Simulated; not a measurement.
# Structure of TiSi

TiSi (space group F4̄3m, No. 216); a = 5.721 Å. This is the relaxed structure, by PBEsol.

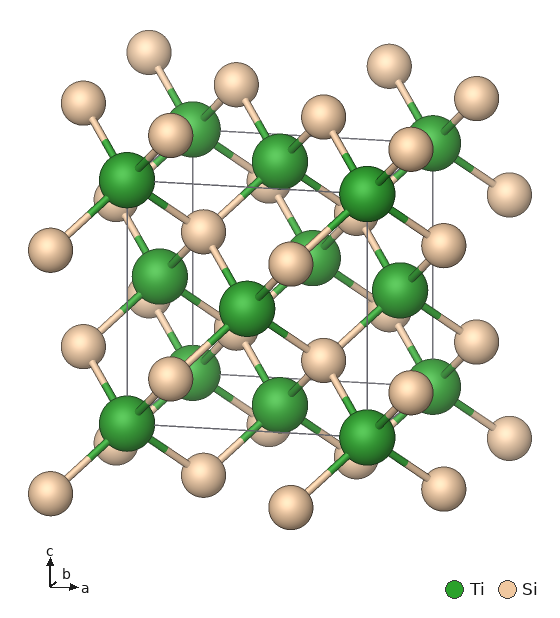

The frame is the conventional cell. Atoms beyond the cell are drawn where they complete the neighbours of those inside.

## Read from the plot

1. By how many Si atoms is Ti surrounded, and in which shape?
2. And seen from Si: to which atoms is it bound?
3. Which formula do these two numbers give?

## Answers

1. Four Si, at the corners of a regular tetrahedron, 2.48 Å away.
2. To four Ti.
3. Each Ti has 4 bonds to Si and each Si has 4 to Ti, so there is 4/4 = 1 Si for each Ti: TiSi.

The structure was constructed for the calculation and doesn't come from an experiment.

Measured cost: 3.1 s on 4 threads of Arm Neoverse V2, shared host (cell relaxation, PBEsol, TiSi, 2 atoms, k-mesh 12×12×12, cutoff 420 eV).
